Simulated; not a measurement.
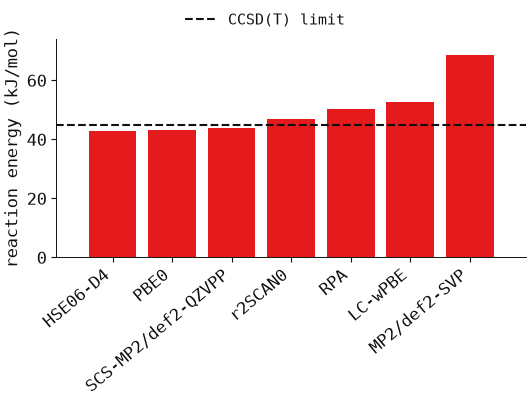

Electronic reaction energy of C₃H₄F₂O (FC(F)C1CO1) + HI (I) → CHF₂I (FC(F)I) + C₂H₄O (C1CO1) (SMILES in brackets) at several levels (functionals in def2-TZVPP unless a basis is named), isolated molecules at PBE0-D4 triple-zeta geometries, minima by their frequencies, no zero-point or thermal terms. The line is frozen-core CCSD(T) at the basis limit (MP2 extrapolated from triple and quadruple zeta, plus CCSD(T) less MP2 in a smaller set). RPA holds a correlation term that converges slowly with the basis, so part of the distance to the limit is basis error. No dispersion term is added to PBE0, r2SCAN0 and LC-wPBE. The distance of SCS-MP2/def2-QZVPP and MP2/def2-SVP to the limit includes basis error. Core potentials past Kr. The limit lies 6.4 kJ/mol from CCSD(T)/def2-TZVPP, so the line itself is uncertain by a part of that.

**Which level comes closest to the line (CCSD(T) limit), and which misses most?**

Closest SCS-MP2/def2-QZVPP (43.9 kJ/mol), against 44.9 kJ/mol; farthest MP2/def2-SVP (68.5 kJ/mol).

**What do zero-point energy and temperature add?**

Zero-point change 8.8 kJ/mol; at 298.15 K and 1 bar the CCSD(T) limit plus thermal terms gives an enthalpy of reaction of 52.1 and a free energy of 46.2 kJ/mol (harmonic PBE0-D4 modes, ideal gas).

Note: outer-core shells are correlated without core-valence functions, which makes the correlated values less sure; spin-orbit coupling is left out, and with I it can shift these values; one conformer of each flexible molecule.
